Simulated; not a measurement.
# Sc/GaN/Zr: the effect of an inserted layer, part 5 of 6

Aim: how does a layer inserted at one face change the conductance of Sc/GaN/Zr? The lower electrode is Sc hcp(0001), the upper one Zr hcp(0001); the barrier is GaN zinc blende(111) (whole bilayers). In the first transport cell, after relaxation, the nearest pair of electrode and barrier is Sc–N at 2.04 Å, along the normal, at the lower face and Zr–Ga at 3.14 Å, at a slant, at the upper one. Added layers are forced onto the same net, whatever their own spacing. All share a net of side 3.32 Å, which strains the lower electrode by +0.0 %, the upper one by +2.8 % and the barrier by +3.2 %, against typed lattice constants near PBE's. The first steps treat the bulk electrodes alone.

PBE DFT, plane waves, PAW files (the session's first sound run).

So far, transmission at the Fermi level (a spin, zone mean): step 5 (the open system: T(E), inserted clean, atomic planes in the barrier 6) 0.00104; step 6 (conductance on a fine mesh, inserted clean, atomic planes in the barrier 6) 7.5e-4. Also channels of the lower lead: step 5 1.42; step 6 1.43.

### Step 8. The open system: T(E), inserted 1 monolayer of Ti at the left face, gap between the electrodes 12.71 Å

This step: PBE DFT, plane waves, PAW files; ballistic transmission by layer matching between semi-infinite leads.

System of this step: Sc/1 monolayer of Ti/GaN/Zr. The cell holds 29 atoms: 11 Sc, 1 Ti, 3 N, 3 Ga and 11 Zr. Its edges and angles: a = 3.320 Å, b = 3.320 Å, c = 77.998 Å, α = 90.0°, β = 90.0°, γ = 120.0°. Regions: left electrode, 11 atoms (11 Sc); barrier, 7 atoms (1 Ti, 3 N and 3 Ga); right electrode, 11 atoms (11 Zr). Vacuum lies along c.

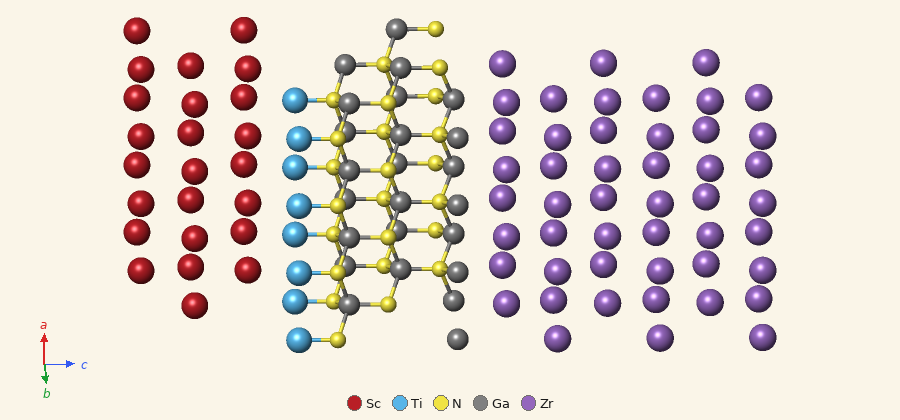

The cell of this step (scandium red, titanium blue, nitrogen yellow, gallium grey, zirconium purple). Drawn is a stretch of 31 Å of the 64 Å that the atoms span along c, seen along the normal of the ac plane, with neighbouring cells across it. Bonds to atoms that aren't drawn are left out.

A wide window again for the changed junction, to set beside the clean one.

File input.yaml:

```yaml
crystal:
  lattice:
    - [3.32, 0.0, 0.0]
    - [-1.66, 2.8752043406, 0.0]
    - [0.0, 0.0, 77.9976152226]
  atoms:
    - { symbol: Sc, position: [0.33333333, 0.66666667, 0.0897463337] }
    - { symbol: Sc, position: [0.0, 0.0, 0.1229720157] }
    - { symbol: Sc, position: [0.33333333, 0.66666667, 0.1561976978] }
    - { symbol: Sc, position: [0.0, 0.0, 0.1894233798] }
    - { symbol: Sc, position: [0.33333333, 0.66666667, 0.2226490619] }
    - { symbol: Sc, position: [0.0, 0.0, 0.2558747439] }
    - { symbol: Sc, position: [0.33333333, 0.66666667, 0.289100426] }
    - { symbol: Sc, position: [0.0, 0.0, 0.322326108] }
    - { symbol: Sc, position: [0.33333333, 0.66666667, 0.3555517901] }
    - { symbol: Sc, position: [0.0, 0.0, 0.3887774721] }
    - { symbol: Sc, position: [0.33333333, 0.66666667, 0.4232982664] }
    - { symbol: Ti, position: [0.66666667, 0.33333333, 0.4540130026] }
    - { symbol: "N", position: [0.66666667, 0.33333333, 0.478604934] }
    - { symbol: Ga, position: [0.0, 0.0, 0.4866403035] }
    - { symbol: "N", position: [0.0, 0.0, 0.5114352475] }
    - { symbol: Ga, position: [0.33333333, 0.66666667, 0.5200665603] }
    - { symbol: "N", position: [0.33333333, 0.66666667, 0.5449010387] }
    - { symbol: Ga, position: [0.66666667, 0.33333333, 0.5545137552] }
    - { symbol: Zr, position: [0.0, 0.0, 0.5862909416] }
    - { symbol: Zr, position: [0.66666667, 0.33333333, 0.617793129] }
    - { symbol: Zr, position: [0.0, 0.0, 0.6502887443] }
    - { symbol: Zr, position: [0.66666667, 0.33333333, 0.6827843595] }
    - { symbol: Zr, position: [0.0, 0.0, 0.7152799748] }
    - { symbol: Zr, position: [0.66666667, 0.33333333, 0.7477755901] }
    - { symbol: Zr, position: [0.0, 0.0, 0.7802712053] }
    - { symbol: Zr, position: [0.66666667, 0.33333333, 0.8127668206] }
    - { symbol: Zr, position: [0.0, 0.0, 0.8452624358] }
    - { symbol: Zr, position: [0.66666667, 0.33333333, 0.8777580511] }
    - { symbol: Zr, position: [0.0, 0.0, 0.9102536663] }
kpoints:
  mp_grid: { grid: [12, 12, 1] }
scf:
  occupations: { method: fermi_dirac, width: 0.1 }
  max_iter: 150
hamiltonian:
  xc: pbe
output:
  transmission:
    kmesh: [12, 12]
    e_range: [-2, 3]
    de: 0.1
    leads: [[4, 6], [23, 25]]
  dos: { projected: true, e_range: [-6, 5], de: 0.05 }
  write_potential: true
  write_density: true
  volumetric_format: npy
  elf: true
```

Run with:

```sh
> dft run input.yaml --threads 4 --pin off --max-ram 12288MiB --backend cpu --events-out ev --progress --plain --runs-dir out
```

Numbers of over 12 decimals in the logs are rounded to 6 here.

The log of the run:

```text
[...]
Crystal: 29 atoms, lattice volume = 744.540 Å³
Basis set: ecut = 420 eV, 14781 PW (Γ)
Bands: 192, of which v1, the nominal top of the filled ones, is band 160 counted from 1 (159 counted from 0)
Symmetry: 6 space group operations
[...]
k-points: 19 of 144 (time reversal used)
[...]
SCF iter   1: F=—  HF=-84517.560320 eV  |F-HF|=—  |Δ(HF+E_count)|=         —  Δρ=1.07e-2  dr2=2.91e2  ethr=1.77e-3  ⟨swp⟩=9.5  Hψ=16928  notcnv=0
[...]
SCF iter  11: F=-84517.253011 eV  HF=-84517.253012 eV  |F-HF|=5.27e-8  |Δ(HF+E_count)|=   8.16e-9  Δρ=1.09e-6  dr2=6.57e-8  ethr=3.13e-11  ⟨swp⟩=12.3  Hψ=9694  notcnv=0
SCF 1 converged in 11 iterations: F = -84517.253011 eV  dr2 = 6.57e-8
[...]
transmission: 152 of 1520 steps passed
transmission: 304 of 1520 steps passed
[...]
transmission: 1520 of 1520 steps passed
[...]
SCF converged after 11 iterations
Free energy (F): -84517.253011 eV
[...]
Internal energy: -84516.046654 eV  (E = F + TS)
E sigma→0 (E₀):  -84516.649833 eV
Entropy (-TS):   -1.206357 eV (-41.599 meV/atom)
Fermi energy:    8.931463 eV
[...]
--- Band table (eV; the first three rows and the last of 19) ---
  k-point 0: bands = [... 156 lower, 9.4917, 9.5239, 9.5404, 9.5585, 9.5585, 9.5731, 9.5731, 9.6538, ... 28 higher]
  k-point 1: bands = [... 156 lower, 9.3972, 9.4296, 9.4461, 9.4724, 9.5573, 9.5918, 9.5963, 9.6070, ... 28 higher]
  k-point 2: bands = [... 156 lower, 9.1018, 9.1258, 9.1841, 9.2634, 9.3844, 9.4420, 9.4609, 9.5613, ... 28 higher]
  k-point 18: bands = [... 156 lower, 8.5115, 8.5291, 8.5350, 8.5631, 8.6632, 8.7184, 8.8892, 8.9130, ... 28 higher]
--- Transmission ---
  basis      : 85 plane waves across, 80 finite elements along
  points     : 19, standing for a mesh of 12 x 12
[...]
channels       : 1.416667e0 a spin
[...]
slowest decay  : 0.0876 /Å at (0.3333, 0.3333)
[...]
channels       : 7.777778e-1 a spin
[...]
slowest decay  : 0.0807 /Å at (0.2500, 0.1667)
  junction   : crystal 0 to crystal 1, 19.36 to 56.36 Å
    transmission   : 1.118947e-3 a spin
[...]
```

Run time: 5.4 min. Hardware: 4 threads of Arm Neoverse V2, shared host; peak memory 4.7 GiB; 20 min of CPU time.

This step gave:

```
free energy                                         : -84517.2530 eV
Fermi energy                                        : 8.931 eV
transmission at the Fermi level (a spin, zone mean) : 0.001119
channels of the lower lead                          : 1.417
channels of the upper lead                          : 0.7778
potential step in the lower lead                    : 49.1 meV
potential step in the upper lead                    : 24.9 meV
```

One spin. The transmission, zone mean by energy, zero at the Fermi level:

```csv
energy (eV),"transmission, zone mean"
-2.0000,0.0170
-1.8000,0.00235
-1.5000,0.00158
-1.3000,0.00234
-1.0000,0.0238
-0.8000,0.00576
-0.5000,0.00472
-0.3000,0
0.0000,0.00112
0.2000,0.00164
0.5000,0.00938
0.7000,0.00343
1.0000,0.0121
1.1000,0.0764
1.2000,0.0408
1.5000,0.0181
1.6000,0.0334
1.7000,0.0177
1.9000,0.0246
2.0000,0.00787
2.2000,0.100
2.5000,0.0160
2.7000,0.0140
2.8000,0.0244
3.0000,0.0418
```

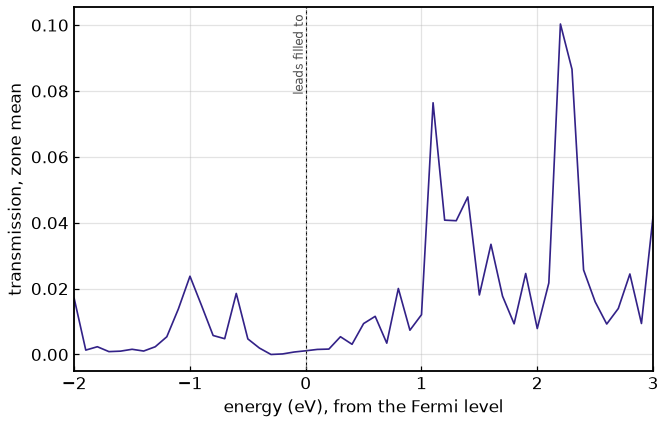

Transmission, zone mean against energy.

One spin. Open channels, zone mean against energy, zero at the Fermi level:

```csv
energy (eV),lower lead,upper lead
-2.00,0.632,1.01
-1.70,0.840,0.576
-1.40,0.812,0.604
-1.10,0.854,1.10
-0.80,0.625,1.60
-0.50,0.604,1.27
-0.20,1.15,0.25
0.00,1.42,0.778
0.10,1.33,0.819
0.40,0.486,1.16
0.60,0.493,1.40
0.90,0.868,1.30
1.20,1.26,1.44
1.50,1.03,1.22
1.80,1.10,1.03
2.10,1.05,1.22
2.40,1.01,1.09
2.70,1.09,1.13
3.00,1.17,1.26
```

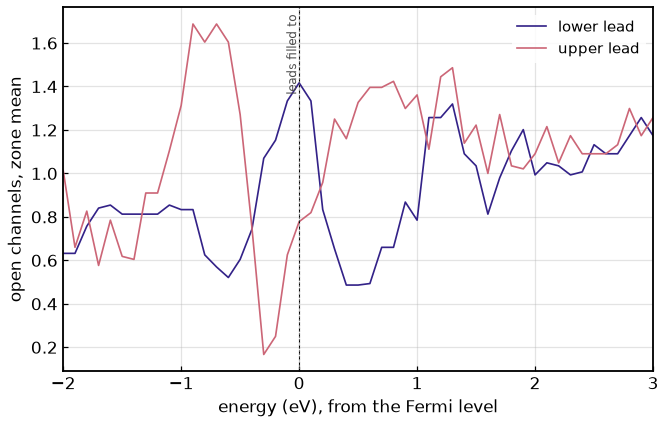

Open channels, zone mean, plotted against energy.

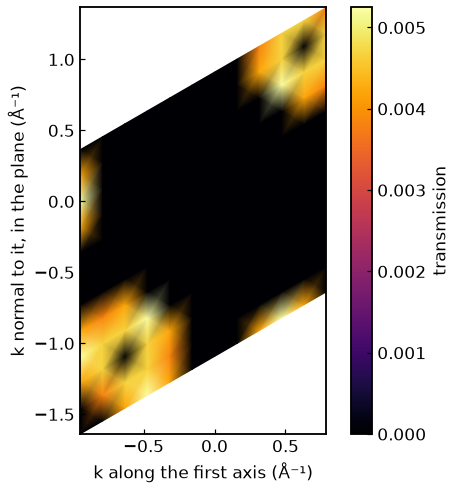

Transmission over k1 and k2. At 0.0000 eV from the Fermi level.

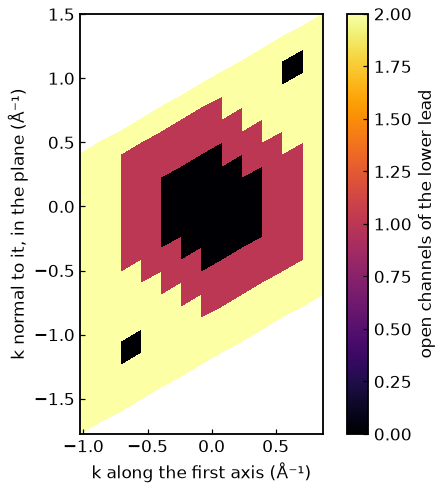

Open channels of the lower lead over k1 and k2. At 0.0000 eV from the Fermi level.

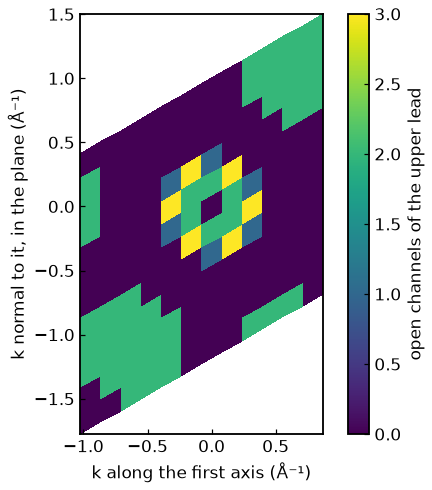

Open channels of the upper lead over k1 and k2. At 0.0000 eV from the Fermi level.

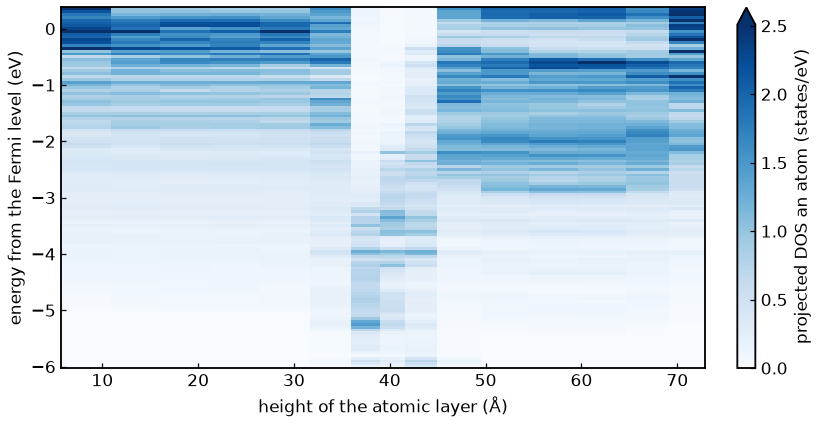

Projected DOS an atom over height of the atomic layer and energy from the Fermi level. Layers: Sc Sc Sc Sc Sc Sc Sc Sc Sc Sc Sc Ti N Ga N Ga N Ga Zr Zr Zr Zr Zr Zr Zr Zr Zr Zr Zr; projections on atoms miss part of the total, and the computed bands can run out at the top of the range; a column is the mean of 2 neighbouring layers, the last of those left over.

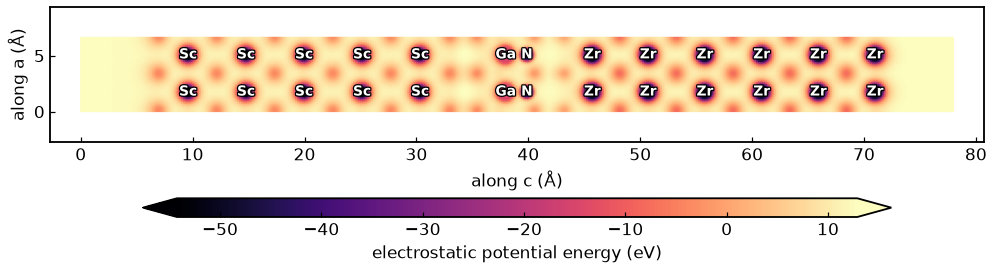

Electrostatic potential energy in the ca plane at fractional y = 0.000, with atoms of Sc and Ga and N and Zr within 0.2 Å of it. With pseudopotentials it is smooth inside the atoms' cores, unlike the true potential. The map starts off the cell's origin, so that atoms lie inside it.

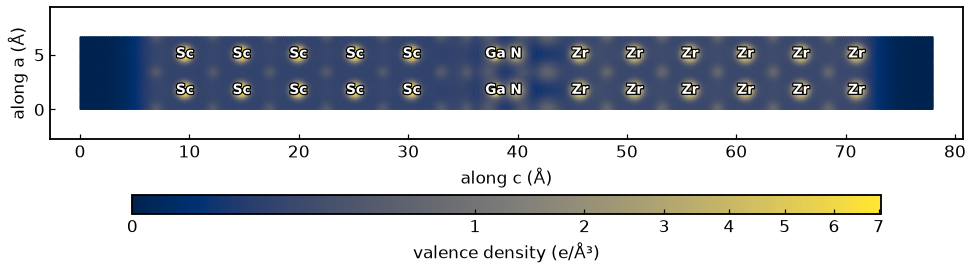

Valence density in the ca plane at fractional y = 0.000, with atoms of Sc and Ga and N and Zr within 0.2 Å of it. It is the smooth field of the valence electrons, not physical close to the nuclei. The map starts off the cell's origin, so that atoms lie inside it. The colour scale is stretched toward low values.

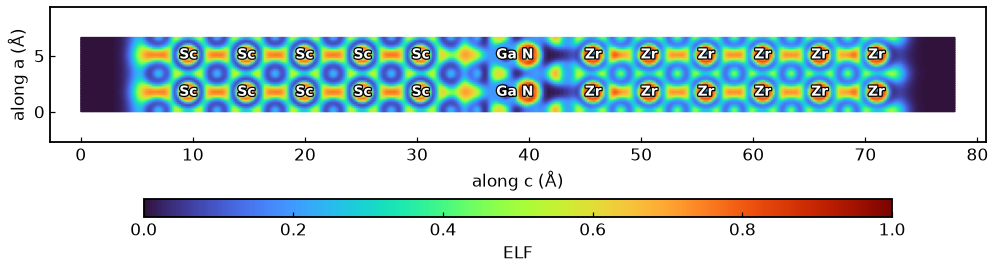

ELF in the ca plane at fractional y = 0.000, with atoms of Sc and Ga and N and Zr within 0.2 Å of it. It is the smooth field of the valence electrons, not physical close to the nuclei. The map starts off the cell's origin, so that atoms lie inside it.

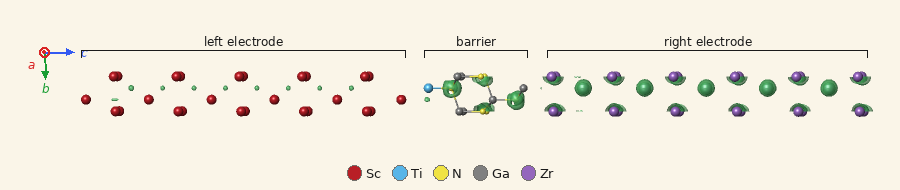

Surface of ELF = 0.78.

At the Fermi level the transmission is 0.0011, as a zone mean for one spin on this coarse mesh. In the worse lead the potential repeats within 49 meV, which the program flags as too much for a lead, so G carries that doubt.

### Step 9. Conductance on a fine mesh, inserted 1 monolayer of Ti at the left face, gap between the electrodes 12.71 Å

The conductance of the changed junction, on the mesh and energies of the first conductance run.

input.yaml, as its differences from that of step 8:

```diff
@@ -44,10 +44,5 @@
   transmission:
-    kmesh: [12, 12]
-    e_range: [-2, 3]
-    de: 0.1
+    kmesh: [30, 30]
+    e_range: [-0.26, 0.27]
+    de: 0.0375
     leads: [[4, 6], [23, 25]]
-  dos: { projected: true, e_range: [-6, 5], de: 0.05 }
-  write_potential: true
-  write_density: true
-  volumetric_format: npy
-  elf: true
```

The log of the run:

```text
[...]
Crystal: 29 atoms, lattice volume = 744.540 Å³
Basis set: ecut = 420 eV, 14781 PW (Γ)
Bands: 192, of which v1, the nominal top of the filled ones, is band 160 counted from 1 (159 counted from 0)
Symmetry: 6 space group operations
[...]
k-points: 19 of 144 (time reversal used)
[...]
SCF iter   1: F=—  HF=-84517.560320 eV  |F-HF|=—  |Δ(HF+E_count)|=         —  Δρ=1.07e-2  dr2=2.91e2  ethr=1.77e-3  ⟨swp⟩=9.5  Hψ=16928  notcnv=0
[...]
SCF iter  11: F=-84517.253011 eV  HF=-84517.253012 eV  |F-HF|=5.27e-8  |Δ(HF+E_count)|=   8.16e-9  Δρ=1.09e-6  dr2=6.57e-8  ethr=3.13e-11  ⟨swp⟩=12.3  Hψ=9694  notcnv=0
SCF 1 converged in 11 iterations: F = -84517.253011 eV  dr2 = 6.57e-8
[...]
transmission: 664 of 6552 steps passed
transmission: 1312 of 6552 steps passed
[...]
transmission: 6552 of 6552 steps passed
SCF converged after 11 iterations
Free energy (F): -84517.253011 eV
[...]
Internal energy: -84516.046654 eV  (E = F + TS)
E sigma→0 (E₀):  -84516.649833 eV
Entropy (-TS):   -1.206357 eV (-41.599 meV/atom)
Fermi energy:    8.931463 eV
[...]
--- Band table (eV; the first three rows and the last of 19) ---
  k-point 0: bands = [... 156 lower, 9.4917, 9.5239, 9.5404, 9.5585, 9.5585, 9.5731, 9.5731, 9.6538, ... 28 higher]
  k-point 1: bands = [... 156 lower, 9.3972, 9.4296, 9.4461, 9.4724, 9.5573, 9.5918, 9.5963, 9.6070, ... 28 higher]
  k-point 2: bands = [... 156 lower, 9.1018, 9.1258, 9.1841, 9.2634, 9.3844, 9.4420, 9.4609, 9.5613, ... 28 higher]
  k-point 18: bands = [... 156 lower, 8.5115, 8.5291, 8.5350, 8.5631, 8.6632, 8.7184, 8.8892, 8.9130, ... 28 higher]
--- Transmission ---
  basis      : 85 plane waves across, 72 finite elements along
  points     : 91, standing for a mesh of 30 x 30
[...]
filled         : 3.5 meV under the level at which it is neutral
    channels       : 1.433333e0 a spin
[...]
slowest decay  : 0.0292 /Å at (0.3333, 0.3000)
[...]
filled         : 43.6 meV under the level at which it is neutral
    channels       : 6.444444e-1 a spin
[...]
slowest decay  : 0.0138 /Å at (0.0333, 0.0333)
  junction   : crystal 0 to crystal 1, 19.36 to 56.36 Å
    transmission   : 8.963201e-4 a spin
[...]
resistance     : 1.2944e0 Ω µm² beyond half of each lead's own
```

Run time: 9.2 min. Hardware: 4 threads; peak memory 4 GiB; 27 min of CPU time.

Numbers from this step:

```
transmission at the Fermi level (a spin, zone mean) : 8.96e-4
channels of the lower lead                          : 1.433
channels of the upper lead                          : 0.6444
junction conductance                                : 7.72e11 S/m²
error estimates by source, in the log's order       : 2.1, 3.1, 8.7, 56.9, 18.1 %
resistance-area product beyond the leads            : 1.294 Ω um²
```

One spin. Transmission, zone mean against energy, zero at the Fermi level:

```csv
energy (eV),"transmission, zone mean"
-0.260,1.7e-4
-0.223,3.2e-4
-0.185,6.0e-4
-0.147,5.7e-4
-0.110,7.5e-4
-0.072,7.8e-4
-0.035,9.1e-4
0.003,9.0e-4
0.040,9.8e-4
0.077,0.00128
0.115,0.00173
0.152,0.00202
0.190,0.00222
0.228,0.00362
0.265,0.00325
```

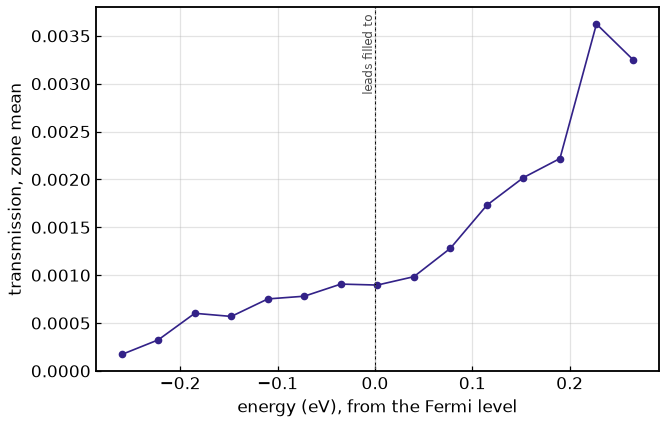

Transmission, zone mean, plotted against energy.

One spin. Open channels, zone mean against energy, zero at the Fermi level:

```csv
energy (eV),lower lead,upper lead
-0.260,1.12,0.307
-0.223,1.15,0.38
-0.185,1.23,0.447
-0.147,1.26,0.493
-0.110,1.32,0.533
-0.072,1.39,0.587
-0.035,1.39,0.644
0.003,1.43,0.644
0.040,1.43,0.684
0.077,1.44,0.751
0.115,1.37,0.771
0.152,1.09,0.878
0.190,0.76,1.07
0.228,0.653,1.09
0.265,0.584,1.06
```

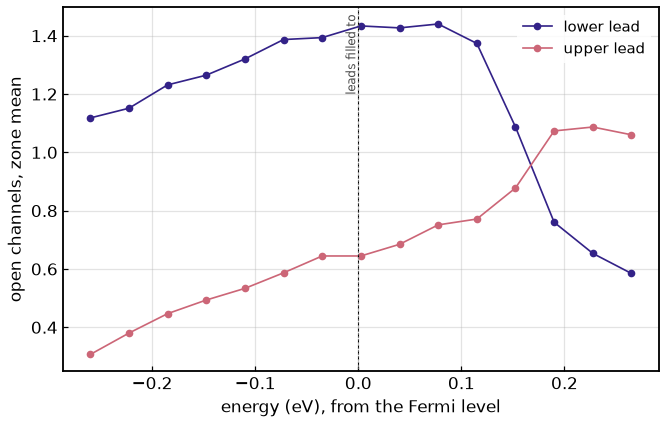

Open channels, zone mean, plotted against energy.

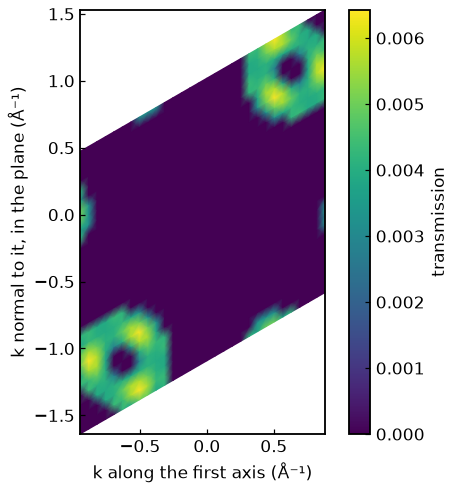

Transmission over k1 and k2. At 0.0025 eV from the Fermi level.

G = 7.7e11 S/m² (1/G = 1.30 Ω µm²), 1.2 times the clean junction, a change inside the error estimates. The largest error estimate is 57 %, from the leads' potential steps. In the worse lead the potential repeats within 49 meV, which the program flags as too much for a lead, so G carries that doubt.

(Continued in part 6 of 6.)

[Logs are printed without paths, hosts, clocks, repeated set-up lines and the standing remarks that a program may print on its own settings, such as how far it seeks lower states.]

[Hosts, paths, dates, database ids (printed as entryN), source tags and the programs' standing remarks are cut or masked in the printed files.]
